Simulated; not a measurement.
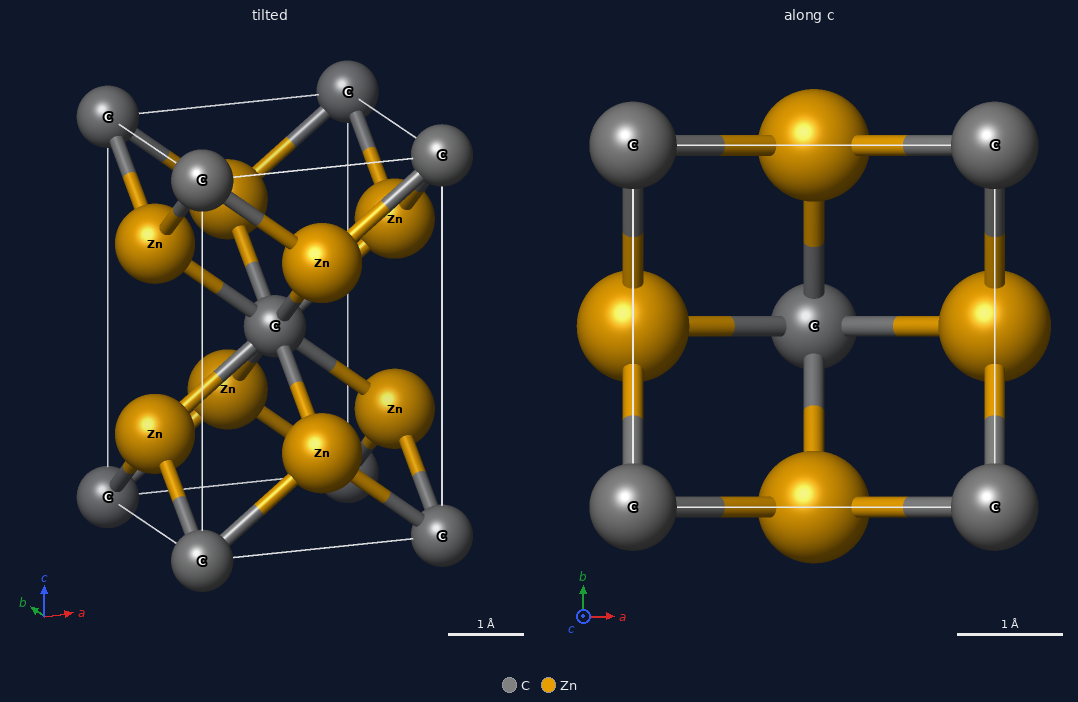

Ball-and-stick drawing of the structure, looking slightly off an axis and along the c axis. The frame is the conventional unit cell; atoms at its boundary are shown with their periodic copies.

Zn₂C, space group I4/mmm (No. 139), a = 3.452 Å, b = 3.452 Å, c = 5.285 Å, α = 90.00°, β = 90.00°, γ = 90.00°. The cell started as a structure type filled with these elements by a generator (whether the compound takes this form wasn't checked). The cell was then strained or its atoms displaced on purpose. It was the input of a calculation with the program.

This one geometry was computed with an electronic-structure code (DFT, plane waves, PAW) at three levels of theory: HSE06, r2SCAN and PBE. It was relaxed with r2SCAN and then strained.

Which level gives the highest pressure at this volume, and what does that say about its equilibrium volume?

Answer. Highest: PBE (20.2 GPa), which points to the largest equilibrium volume. Lowest, with the smallest volume: r2SCAN (15.5 GPa). Levels within 0.5 GPa of each other can't be told apart.

How does the band gap change with the level of theory?

Answer. PBE: a gap of 0.06 eV, direct; r2SCAN: a gap of 0.27 eV, direct; HSE06: a gap of 1.00 eV, direct.

Collect the results in a table.

Answer.
| level | cutoff (eV) | k-mesh of the run's cell | gap (eV) | pressure (GPa) |
| --- | --- | --- | --- | --- |
| HSE06 | 420 | 6×6×6 | 1.00 | 17.4 |
| r2SCAN | 500 | 8×8×8 | 0.27 | 15.5 |
| PBE | 420 | 8×8×8 | 0.06 | 20.2 |

Gaps are taken on the k-mesh, the band path or extra points of each run.

Wall-clock times with 3 atoms in the input: PBE single point, 2 s; r2SCAN single point, 2.2 s; HSE06 single point, 29 s. They ran on 4 threads of Intel Xeon Platinum 8488C (Sapphire Rapids). Launch command: `dft run input.yaml --threads 4 --pin off --max-ram 3686MiB --backend cpu --events-out ev --progress --plain --runs-dir out`. Each time covers all that its run computed. The hosts were shared, so the times are rough. The program was a development build.
